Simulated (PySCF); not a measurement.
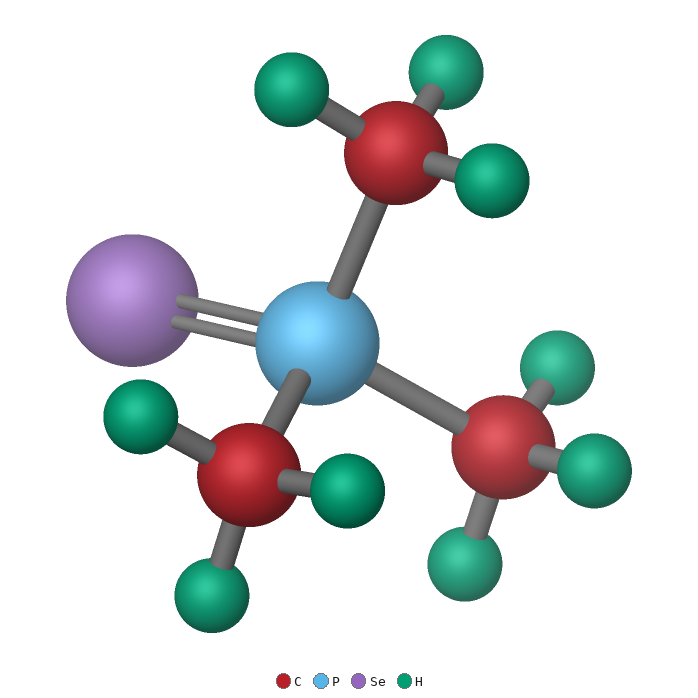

The geometry was computed by an optimisation with GFN2-xTB. No frequency run is at hand to confirm it as a minimum.

What does the picture show?

It has 14 atoms: 3 carbon, 9 hydrogen, 1 phosphorus and 1 selenium (C3H9PSe). As SMILES it reads `CP(C)(C)=[Se]`. It has no ring. Coordination: 3 C tetrahedral; 1 P tetrahedral.

The TDDFT CAM-B3LYP/def2-SVPD run behind this (14 atoms in its input) took 32 s on one thread of Arm Neoverse V1, with a peak memory of 0.9 GiB. The host was shared, so the time is rough.
